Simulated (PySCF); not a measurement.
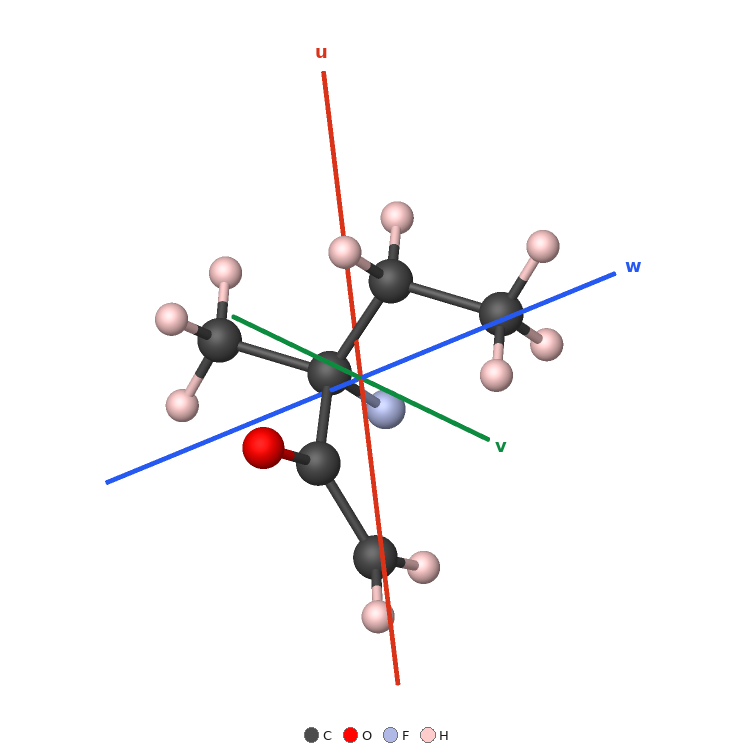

The lines u, v and w are the principal axes of the g tensor. The species is neutral and a spin doublet. The computed structure is the end point of a GFN2-xTB optimisation. No frequency run is at hand to confirm it as a minimum. Method: UKS B3LYP, pcH-1 on C F H O, non-relativistic, mean-field spin-orbit, GIAO (PySCF 2.14.0).

> Along which axis does g lie farthest from the free-electron value?

Along v: the shift is 7063 ppm.

Give the principal values and shifts.

| axis | g | shift (ppm) |
| --- | --- | --- |
| u | 2.00430 | 1980 |
| v | 2.00938 | 7063 |
| w | 2.00216 | −158 |

Run time: the PySCF run behind this (18 atoms in its input) took 1.7 min of wall time on one thread of Arm Neoverse V1, with a peak memory of 1.1 GiB. The host was shared with other jobs.
